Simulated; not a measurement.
**linear Fe chain, moments started antiparallel under tension and compression**

Wanted: energy, moment and open channels of the linear Fe chain, moments started antiparallel from 12 % compression to 30 % stretch.

Program: an electronic-structure code. Level of theory: DFT PBE, plane waves, PAW; relaxation of a chain's period, in the first sound run; inputs show where later runs differ. Results are calculated unless marked as measured.

In doubt: warnings of the run leave room for a lower electronic state, so energies may not be the lowest and differences between runs may mislead.

## 1. Set-up

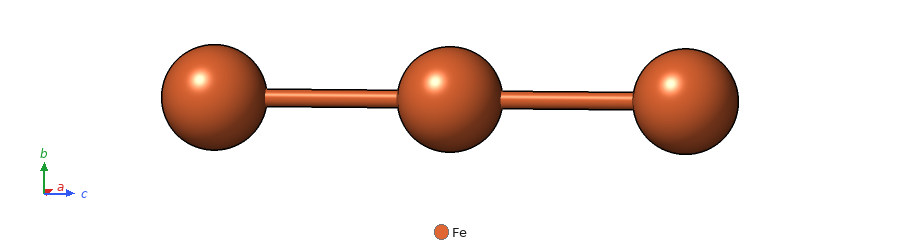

Start, viewed from the side, with the c axis across the page; iron orange. Some periodic images of atoms are drawn too.

The cell holds 2 atoms: 2 Fe. Cell: a = 7.500 Å, b = 7.500 Å, c = 5.016 Å, α = 90.0°, β = 90.0°, γ = 90.0°. Vacuum lies along a and b. The structure's axis is c.

## 2. The relaxed wire

Band widths follow the bond lengths, so the chain is relaxed first. The atoms and the third cell vector are free; the box across stays fixed as vacuum. Moments are seeded so that a magnetic state can form if it lies lower. A Fermi-Dirac smearing is set since the result may be a metal. The pressure printed is a third of the stress's trace over the whole box, vacuum included; only the stress along the axis is relaxed.

Input file input.yaml:

```yaml
crystal:
  lattice:
    - [7.5, 0.0, 0.0]
    - [0.0, 7.5, 0.0]
    - [0.0, 0.0, 5.016]
  atoms:
    - { symbol: Fe, position: [0.5, 0.5, 0.0], spin: 3.0 }
    - { symbol: Fe, position: [0.5, 0.5, 0.5], spin: -3.0 }
magnetization:
  spin_polarized: true
kpoints:
  mp_grid: { grid: [1, 1, 16] }
scf:
  occupations: { method: fermi_dirac, width: 0.05 }
hamiltonian:
  xc: pbe
relax:
  cell: { fix: [a, b, alpha, beta, gamma] }
  max_steps: 60
```

Run with:

```bash
$ dft run input.yaml --threads 4 --pin off --max-ram 8192MiB --backend cpu --events-out ev --progress --plain --runs-dir out
```

Numbers of over 12 decimals in the logs are rounded to 6 here.

Log:

```text
Engine: dft, aarch64-unknown-linux-gnu
Pseudopotentials: kind: paw
Pseudopotential: Fe, paw, valence charge 16, recommended cutoff 420 eV (normal), Fe.paw
Functional definition: PBE
  parameter kappa = 0.804
  parameter beta = 0.066725
  exchange = pbe_x(kappa = kappa, mu = beta*pi^2/3)
  correlation = pbe_c(beta = beta)
Crystal: 2 atoms, lattice volume = 282.150 Å³
Basis set: ecut = 420 eV, 5545 PW (Γ), exchange–correlation on 108×108×72 points (8 copies of the dense FFT grid, shifted against one another)
Bands: 23, of which v1, the nominal top of the filled ones, is band 16 counted from 1 (15 counted from 0)
Symmetry: 16 space group operations
Space group: P4/mmm (ITA 123), of the structure as read, at distance tolerance 6.6e-5 Å
Magnetic group: BNS 123.348 (UNI 1008), of the structure as read, at distance tolerance 6.6e-5 Å
k-points: 9 of 16
Non-local potential: Fe, projectors of the file, l = 0: 3, l = 1: 2, l = 2: 3, l = 3: 1
PAW form: soft (Blöchl's): semilocal exchange-correlation on the pseudo side does not see the compensation charge
PAW one-centre angular grid: Fe, 590 points (default); XC on 64 Gauss nodes
Initial density: superposition of atomic densities (neutral atoms: chi_scale 0, normalization atom)
Starting moments: Σ|m| = 6 μB on 2 of 2 sites
Starting magnetic order: antiferromagnet; a translation exchanges its spin sublattices: spin-degenerate at every k-point
Initial wavefunctions: pseudopotential atomic-orbital guess
Functional: x = pbe(κ = 0.804, μ = 0.219515), c = pbe(β = 0.066725)
SCF iter   1: F=—  HF=-8952.466581 eV  |F-HF|=—  |Δ(HF+E_count)|=         —  Δρ=2.08e-2 (↑2.08e-2 ↓2.08e-2)  dr2=2.71e0  dr2_m=5.62e-1  M=0.000 μB ∫|m|=6.736 μB  β_m=0.30  ethr=3.10e-3  ⟨swp⟩=6.9  Hψ=1002  notcnv=0
Mixer restart at iter 1: flushing history
preconditioner: auto → LDOS  [metal: Δε(μ)=0.103 eV  Ē_g=3.642 eV  σ=0.050 eV  W_gap=0.47  n_scr=38 (ndim 8)  ℏωp=8.8 eV  f_vac=0.670  D(μ)=18.55/eV (n_scr^D=188)]
spin=Collinear: LDOS preconditioning applied to the charge; magnetization (m = ρ↑ − ρ↓) channel mixes plain (no charge-response kernel on spin).
SCF iter   2: F=—  HF=-8952.938558 eV  |F-HF|=—  |Δ(HF+E_count)|=   4.72e-1  Δρ=1.38e-2 (↑1.38e-2 ↓1.38e-2)  dr2=8.92e-1  dr2_m=3.23e-1  M=0.000 μB ∫|m|=6.813 μB  β_m=0.56  ethr=3.10e-3  ⟨swp⟩=2.8  Hψ=413  notcnv=0
SCF iter   3: F=—  HF=-8953.662626 eV  |F-HF|=—  |Δ(HF+E_count)|=   7.24e-1  Δρ=5.11e-3 (↑5.11e-3 ↓5.11e-3)  dr2=4.47e-2  dr2_m=3.88e-2  M=0.000 μB ∫|m|=6.922 μB  β_m=0.66  ethr=2.79e-3  ⟨swp⟩=3.0  Hψ=373  notcnv=0
SCF iter   4: F=—  HF=-8953.789910 eV  |F-HF|=—  |Δ(HF+E_count)|=         —  Δρ=2.24e-3 (↑2.24e-3 ↓2.24e-3)  dr2=1.29e-2  dr2_m=6.21e-3  M=0.000 μB ∫|m|=6.953 μB  β_m=0.66  ethr=1.40e-4  ⟨swp⟩=3.2  Hψ=492  notcnv=0
Mixer restart at iter 4: flushing history
SCF iter   5: F=—  HF=-8953.799624 eV  |F-HF|=—  |Δ(HF+E_count)|=   9.71e-3  Δρ=1.65e-3 (↑1.65e-3 ↓1.65e-3)  dr2=3.40e-3  dr2_m=3.63e-3  M=0.000 μB ∫|m|=6.945 μB  β_m=0.83  ethr=4.02e-5  ⟨swp⟩=2.0  Hψ=337  notcnv=0
SCF iter   6: F=—  HF=-8953.809500 eV  |F-HF|=—  |Δ(HF+E_count)|=   9.88e-3  Δρ=1.44e-3 (↑1.44e-3 ↓1.44e-3)  dr2=4.18e-3  dr2_m=2.64e-3  M=0.000 μB ∫|m|=6.963 μB  β_m=0.31  ethr=1.06e-5  ⟨swp⟩=2.0  Hψ=414  notcnv=0
SCF iter   7: F=—  HF=-8953.813186 eV  |F-HF|=—  |Δ(HF+E_count)|=   3.69e-3  Δρ=1.05e-3 (↑1.05e-3 ↓1.05e-3)  dr2=1.27e-3  dr2_m=1.57e-3  M=0.000 μB ∫|m|=6.961 μB  β_m=0.52  ethr=1.06e-5  ⟨swp⟩=2.6  Hψ=376  notcnv=0
SCF iter   8: F=—  HF=-8953.817196 eV  |F-HF|=—  |Δ(HF+E_count)|=   4.01e-3  Δρ=2.72e-4 (↑2.72e-4 ↓2.72e-4)  dr2=8.01e-5  dr2_m=1.16e-4  M=0.000 μB ∫|m|=6.972 μB  β_m=0.76  ethr=3.98e-6  ⟨swp⟩=2.0  Hψ=475  notcnv=0
SCF iter   9: F=—  HF=-8953.817397 eV  |F-HF|=—  |Δ(HF+E_count)|=   2.01e-4  Δρ=2.72e-4 (↑2.72e-4 ↓2.72e-4)  dr2=9.78e-5  dr2_m=9.79e-5  M=0.000 μB ∫|m|=6.970 μB  β_m=0.76  ethr=2.50e-7  ⟨swp⟩=2.0  Hψ=414  notcnv=0
SCF iter  10: F=—  HF=-8953.817499 eV  |F-HF|=—  |Δ(HF+E_count)|=   1.02e-4  Δρ=1.27e-4 (↑1.27e-4 ↓1.27e-4)  dr2=1.96e-5  dr2_m=2.15e-5  M=0.000 μB ∫|m|=6.970 μB  β_m=0.70  ethr=2.50e-7  ⟨swp⟩=2.0  Hψ=361  notcnv=0
SCF iter  11: F=—  HF=-8953.817578 eV  |F-HF|=—  |Δ(HF+E_count)|=   7.89e-5  Δρ=2.82e-5 (↑2.82e-5 ↓2.82e-5)  dr2=1.12e-6  dr2_m=1.02e-6  M=0.000 μB ∫|m|=6.970 μB  β_m=0.85  ethr=6.13e-8  ⟨swp⟩=2.0  Hψ=339  notcnv=0
SCF iter  12: F=—  HF=-8953.817580 eV  |F-HF|=—  |Δ(HF+E_count)|=   1.81e-6  Δρ=3.08e-6 (↑3.08e-6 ↓3.08e-6)  dr2=1.09e-8  dr2_m=1.28e-8  M=0.000 μB ∫|m|=6.970 μB  β_m=0.92  ethr=3.49e-9  ⟨swp⟩=2.0  Hψ=351  notcnv=0
SCF iter  13: F=-8953.817580 eV  HF=-8953.817580 eV  |F-HF|=5.60e-10  |Δ(HF+E_count)|=   6.10e-8  Δρ=2.93e-6 (↑2.93e-6 ↓2.93e-6)  dr2=1.55e-8  dr2_m=1.14e-8  M=0.000 μB ∫|m|=6.970 μB  ethr=3.41e-11  ⟨swp⟩=1.3  Hψ=643  notcnv=0
SCF 1 converged in 13 iterations: F = -8953.817580 eV  dr2 = 1.55e-8
  greatest PAW one-centre occupation: 1.004 electrons in one spin orbital (limit 2), on the Fe atom at site 1 (counted from 0), in its partial waves of l = 1
relax step   1: F+E_penalty+E_count = -8953.81757994 eV  Δ(F+E_penalty+E_count) = +0.000e0 eV  max|allowed force component| = 0.000e0 eV/Å  Δτ_max = 0.0000 Å  P = -0.594 GPa  Ω = 282.150 Å³  fix = [a, b, alpha, beta, gamma]  reactions: a -0.117, b -0.117 GPa  (13 SCF iters, dr2 threshold 1.00e-7 eV, accepted)
Crystal: 2 atoms, lattice volume = 275.439 Å³
Basis set: ecut = 420 eV, 5369 PW (Γ), exchange–correlation on 108×108×72 points (8 copies of the dense FFT grid, shifted against one another)
Initial density: handed on by an earlier stage of this run
Starting moments: Σ|m| = 6 μB on 2 of 2 sites; this step starts from the density that it was given
Initial wavefunctions: those handed on with the density
iter 1 solved again at ethr=2.68e-5 eV; its pass at ethr=3.10e-3 eV (dr2=8.57e-3 eV) is discarded
SCF iter   1: F=—  HF=-8953.875954 eV  |F-HF|=—  |Δ(HF+E_count)|=         —  Δρ=1.75e-3 (↑1.75e-3 ↓1.75e-3)  dr2=9.77e-3  dr2_m=3.79e-3  M=0.000 μB ∫|m|=6.898 μB  β_m=0.65  ethr=2.68e-5  ⟨swp⟩=2.2  Hψ=1158  notcnv=0
preconditioner: auto → LDOS  [metal: Δε(μ)=0.092 eV  Ē_g=3.835 eV  σ=0.050 eV  W_gap=0.43  n_scr=10 (ndim 8)  ℏωp=8.9 eV  f_vac=0.699  D(μ)=6.84/eV (n_scr^D=46)]
spin=Collinear: LDOS preconditioning applied to the charge; magnetization (m = ρ↑ − ρ↓) channel mixes plain (no charge-response kernel on spin).
SCF iter   2: F=—  HF=-8953.873865 eV  |F-HF|=—  |Δ(HF+E_count)|=   2.09e-3  Δρ=6.05e-4 (↑6.05e-4 ↓6.05e-4)  dr2=8.28e-4  dr2_m=4.63e-4  M=0.000 μB ∫|m|=6.888 μB  β_m=0.49  ethr=2.68e-5  ⟨swp⟩=2.0  Hψ=378  notcnv=0
[...]
relax step   3: F+E_penalty+E_count = -8953.94640294 eV  Δ(F+E_penalty+E_count) = -7.152e-2 eV  max|allowed force component| = 0.000e0 eV/Å  Δτ_max = 0.0000 Å  P = -0.239 GPa  Ω = 261.685 Å³  energy of the carried Pulay correction = +1.319e-3 eV  fix = [a, b, alpha, beta, gamma]  reactions: a -0.115, b -0.115 GPa  (17 SCF iters, dr2 threshold 2.00e-7 eV, accepted)
[...]
relax step   4: F+E_penalty+E_count = -8953.95264732 eV  Δ(F+E_penalty+E_count) = -6.244e-3 eV  max|allowed force component| = 0.000e0 eV/Å  Δτ_max = 0.0000 Å  P = +0.009 GPa  Ω = 251.675 Å³  energy of the carried Pulay correction = +1.999e-3 eV  fix = [a, b, alpha, beta, gamma]  reactions: a -0.118, b -0.118 GPa  (12 SCF iters, dr2 threshold 2.00e-7 eV, accepted)
[...]
relax step   5: F+E_penalty+E_count = -8953.95594270 eV  Δ(F+E_penalty+E_count) = -3.295e-3 eV  max|allowed force component| = 0.000e0 eV/Å  Δτ_max = 0.0000 Å  P = -0.064 GPa  Ω = 255.196 Å³  energy of the carried Pulay correction = +1.757e-3 eV  fix = [a, b, alpha, beta, gamma]  reactions: a -0.117, b -0.117 GPa  (10 SCF iters, dr2 threshold 1.75e-7 eV, accepted)
Basis set: ecut = 420 eV, 5023 PW (Γ), exchange–correlation on 108×108×64 points (8 copies of the dense FFT grid, shifted against one another)
Initial wavefunctions: pseudopotential atomic-orbital guess (no wavefunctions were taken with the density)
iter 1 solved again at ethr=3.16e-7 eV; its pass at ethr=3.10e-3 eV (dr2=1.01e-4 eV) is discarded
SCF iter   1: F=—  HF=-8953.954324 eV  |F-HF|=—  |Δ(HF+E_count)|=         —  Δρ=8.76e-5 (↑8.76e-5 ↓8.76e-5)  dr2=4.07e-5  dr2_m=2.21e-6  M=0.000 μB ∫|m|=6.242 μB  β_m=0.65  ethr=3.16e-7  ⟨swp⟩=3.0  Hψ=1499  notcnv=0
preconditioner: auto → LDOS  [metal: Δε(μ)=0.048 eV  Ē_g=3.925 eV  σ=0.050 eV  W_gap=0.23  n_scr=8 (ndim 8)  ℏωp=9.3 eV  f_vac=0.707  D(μ)=12.13/eV (n_scr^D=104)]
spin=Collinear: LDOS preconditioning applied to the charge; magnetization (m = ρ↑ − ρ↓) channel mixes plain (no charge-response kernel on spin).
SCF iter   2: F=—  HF=-8953.954224 eV  |F-HF|=—  |Δ(HF+E_count)|=   1.00e-4  Δρ=6.57e-5 (↑6.57e-5 ↓6.57e-5)  dr2=2.69e-5  dr2_m=1.91e-6  M=0.000 μB ∫|m|=6.240 μB  β_m=0.54  ethr=1.27e-7  ⟨swp⟩=2.0  Hψ=332  notcnv=0
SCF iter   3: F=—  HF=-8953.954217 eV  |F-HF|=—  |Δ(HF+E_count)|=   6.76e-6  Δρ=2.96e-5 (↑2.96e-5 ↓2.96e-5)  dr2=3.40e-6  dr2_m=1.03e-6  M=0.000 μB ∫|m|=6.240 μB  β_m=0.71  ethr=8.40e-8  ⟨swp⟩=1.0  Hψ=207  notcnv=0
SCF iter   4: F=—  HF=-8953.954220 eV  |F-HF|=—  |Δ(HF+E_count)|=   2.69e-6  Δρ=2.41e-5 (↑2.41e-5 ↓2.41e-5)  dr2=3.03e-6  dr2_m=4.01e-7  M=0.000 μB ∫|m|=6.240 μB  β_m=0.69  ethr=1.06e-8  ⟨swp⟩=2.0  Hψ=333  notcnv=0
SCF iter   5: F=—  HF=-8953.954220 eV  |F-HF|=—  |Δ(HF+E_count)|=   6.51e-8  Δρ=4.17e-6 (↑4.17e-6 ↓4.17e-6)  dr2=1.26e-8  dr2_m=3.06e-8  M=0.000 μB ∫|m|=6.240 μB  β_m=0.70  ethr=9.48e-9  ⟨swp⟩=2.0  Hψ=334  notcnv=0
SCF iter   6: F=—  HF=-8953.954220 eV  |F-HF|=—  |Δ(HF+E_count)|=  1.09e-11  Δρ=4.67e-6 (↑4.67e-6 ↓4.67e-6)  dr2=2.08e-8  dr2_m=3.64e-8  M=0.000 μB ∫|m|=6.240 μB  β_m=0.70  ethr=3.94e-11  ⟨swp⟩=2.0  Hψ=361  notcnv=0
SCF iter   7: F=—  HF=-8953.954220 eV  |F-HF|=—  |Δ(HF+E_count)|=   1.26e-7  Δρ=1.87e-6 (↑1.87e-6 ↓1.87e-6)  dr2=3.44e-9  dr2_m=4.82e-9  M=0.000 μB ∫|m|=6.240 μB  β_m=0.85  ethr=3.94e-11  ⟨swp⟩=2.0  Hψ=361  notcnv=0
SCF iter   8: F=—  HF=-8953.954220 eV  |F-HF|=—  |Δ(HF+E_count)|=   5.57e-9  Δρ=1.29e-6 (↑1.29e-6 ↓1.29e-6)  dr2=2.84e-9  dr2_m=2.47e-9  M=0.000 μB ∫|m|=6.240 μB  β_m=0.72  ethr=1.08e-11  ⟨swp⟩=3.0  Hψ=422  notcnv=0
SCF iter   9: F=—  HF=-8953.954220 eV  |F-HF|=—  |Δ(HF+E_count)|=   3.28e-8  Δρ=1.47e-7 (↑1.47e-7 ↓1.47e-7)  dr2=3.99e-11  dr2_m=1.91e-11  M=0.000 μB ∫|m|=6.240 μB  β_m=0.85  ethr=8.86e-12  ⟨swp⟩=2.2  Hψ=363  notcnv=0
SCF iter  10: F=—  HF=-8953.954220 eV  |F-HF|=—  |Δ(HF+E_count)|=   3.06e-8  Δρ=4.31e-8 (↑4.31e-8 ↓4.31e-8)  dr2=1.08e-12  dr2_m=3.49e-12  M=0.000 μB ∫|m|=6.240 μB  β_m=0.78  ethr=1.00e-12  ⟨swp⟩=2.2  Hψ=290  notcnv=0
SCF iter  11: F=-8953.954220 eV  HF=-8953.954220 eV  |F-HF|=1.96e-10  |Δ(HF+E_count)|=  9.51e-10  Δρ=7.31e-9 (↑7.31e-9 ↓7.31e-9)  dr2=1.18e-13  dr2_m=5.33e-14  M=0.000 μB ∫|m|=6.240 μB  ethr=1.00e-12  ⟨swp⟩=4.0  Hψ=884  notcnv=0
SCF 6 converged in 11 iterations: F = -8953.954220 eV  dr2 = 1.18e-13
relax step   6: F+E_penalty+E_count = -8953.95421969 eV  Δ(F+E_penalty+E_count) = +1.723e-3 eV  max|allowed force component| = 0.000e0 eV/Å  Δτ_max = 0.0000 Å  P = -0.064 GPa  Ω = 255.196 Å³  fix = [a, b, alpha, beta, gamma]  reactions: a -0.117, b -0.117 GPa  stress off target by 4.23e-2 GPa on what of the cell is left free  SCF on the basis re-selected at this cell (its energy is not comparable with the rows above)  (11 SCF iters)
basis re-selected at this cell: Δ(F+E_penalty+E_count) = +1.723e-3 eV, ΔP = +0.001 GPa vs the last step (what re-selecting the basis moved, of the pressure what is left beyond the Pulay correction that the steps carried, after the strain that the cell walked since its last selection, with what the two solves' SCF thresholds leave and, on support functions, any second-order correction that the steps lacked; it is no measure of the basis error at this ecutwfc). The dense FFT grid was sized anew with the basis: this SCF ran on 54×54×32 points, the steps before it on 54×54×36, so part of this shift can come from that change (see relax.cell in the input reference). [rest of the remark cut]
WARN: an SCF from ferromagnetic starting moments (-3.00, -3.00 Bohr magnetons, atom by atom) was not made, by what the run has read of turns of its moments that order reads lower: the deck asks for what bars it, or types moments that do (magnetization.spin_polarized, in the input reference, names some of the keys), or the run goes by scf.lower_state_search: light, the default, which as a rule tries one only behind a  [...]
SCF converged after 11 iterations
Magnetization: 0.0000 μB (16.0000 up, 16.0000 down)
Absolute magnetization: 6.2401 μB (∫|ρ↑−ρ↓|, with the PAW one-centre terms)
Spin contamination: 2.4711 ħ² per cell (⟨S²⟩ above its minimum at these occupations)
Per-site moments (μB) at R_I (Å): [(2.618387, 0.935720), (-2.618387, 0.935720)]
Free energy (F): -8953.954220 eV
Harris-Foulkes:  -8953.954220 eV  (|F-HF|=1.96e-10)
Internal energy: -8953.864840 eV  (E = F + TS)
E sigma→0 (E₀):  -8953.909530 eV
Entropy (-TS):   -0.089380 eV (-44.690 meV/atom)
Fermi energy:    -1.754076 eV
--- Per-component energies (eV) ---
  E_band       = -1080.608662
  E_kinetic    = 691.198590
  E_local      = -11442.920349  (includes V_loc(G=0)·N_el)
  E_nonlocal   = 456.520135
  E_hartree    = 5062.392972
  E_xc         = -226.184419
  E_vxc        = -290.338857  (∫ρ·V_xc dr)
  E_paw        = -2745.260778  (= ΣΔE_a)
  E_vpaw       = -619.855800  (= ΣTr[D̂ρ^β])
  E_aug_tail   = 0.001664  (compensation charges beyond the density's cutoff)
  E_ewald      = -749.612657
  E_smearing   = -0.089380  (= −TS)
  E_closure    = 0.000000  (closes the sum)
  Σ components = -8953.954220   (vs F -8953.954220, Δ=0.00e0)
--- Forces (eV/Å), atoms counted from 1 ---
  atom   1  Fe     0.00000000     0.00000000     0.00000000
  atom   2  Fe    -0.00000000     0.00000000     0.00000000
  max |Σ_I F_I| component: 2.02e-28 eV/Å
--- Stress (GPa, compression-positive) ---
       -0.116821       0.000000       0.000000
        0.000000      -0.116821       0.000000
        0.000000       0.000000       0.042318
  P = ⅓ Tr σ = -0.0638 GPa (-0.638 kbar)
--- Relaxed structure (5 steps of the walk, 5 accepted, 1 SCFs on fresh bases) ---
  F+E_penalty+E_count = -8953.95421969 eV   max|allowed force component| = 0.000e0 eV/Å   (the final SCF, on the basis selected at the relaxed cell)
  cell:  # Å, volume = 255.1963 Å³
    - [7.5, 0.0, 0.0]
    - [0.0, 7.5, 0.0]
    - [0.0, 0.0, 4.536823]
  atoms:
    - { symbol: Fe, position: [0.5, 0.5, 0.0] }
    - { symbol: Fe, position: [0.5, 0.5, 0.5] }
```

Elapsed: 9.7 s, on 4 threads of Arm Neoverse V2, shared host; peak memory 0.58 GiB.

Relaxation path:

```tsv
step	energy less that of the first step (eV)	largest force component (eV/Å)	pressure (GPa)	volume (Å³)
1	0.0000	0.0000	-0.59	282.15
2	-0.0573	0.0000	-0.46	275.44
3	-0.1288	0.0000	-0.24	261.68
4	-0.1351	0.0000	0.01	251.68
5	-0.1384	0.0000	-0.06	255.20
6*	-0.1366	0.0000	-0.06	255.20
```

Relaxation steps marked * repeat the geometry before them on a plane-wave basis chosen anew for their cell, so energy and pressure can jump there.

Forces are held to the 16 operations that the run works with; a distortion that breaks them can't arise in this run.

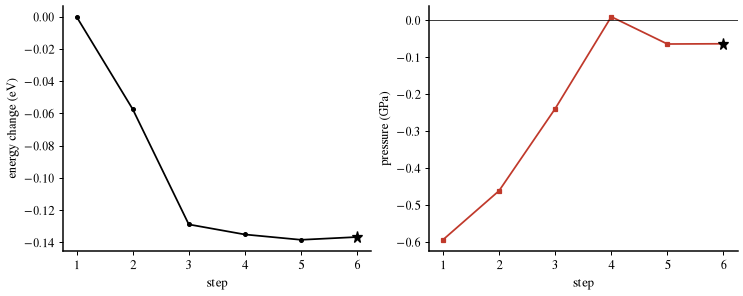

Energy and pressure along the relaxation. Stars mark steps on a basis chosen anew.

```tsv
cell as run	before	after	change
c (Å)	5.016	4.537	-9.6 %
```

Final coordinates:

```xyz
2
Lattice="7.5000 0.0000 0.0000 0.0000 7.5000 0.0000 0.0000 0.0000 4.5368" Properties=species:S:1:pos:R:3
Fe    3.7500    3.7500    0.0000
Fe    3.7500    3.7500    2.2684
```

This step gave:

| Quantity | Value |
| --- | --- |
| energy at zero smearing | -8953.9095 eV |
| absolute moment | 6.240 μB |
| cell length along the wire | 4.537 Å |

Site moment by atom:

```tsv
atom	site moment (μB)
Fe1	2.62
Fe2	-2.62
```

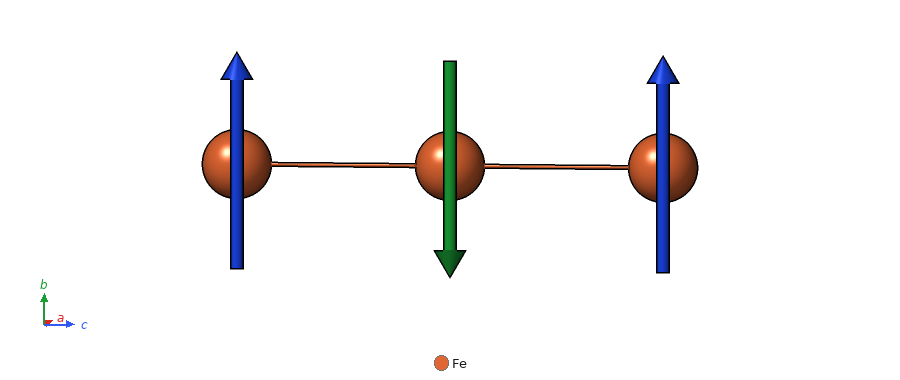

Site moment as arrows, the longest 2.62 μB. Up and down stand for the sign. Arrows give size and sign along the axis of quantisation, drawn up and down the page. The two directions have two colours. Some periodic images of atoms are drawn too.

The cell's length comes to 4.537 Å with an absolute moment of 6.24 μB a cell.

(Part 1 of 3 ends here.)

[Logs are printed without paths, hosts, clocks, repeated set-up lines and the standing remarks that a program may print on its own settings, such as how far it seeks lower states.]

[Hosts, paths, dates, database ids (printed as entryN), source tags and the programs' standing remarks are cut or masked in the printed files.]
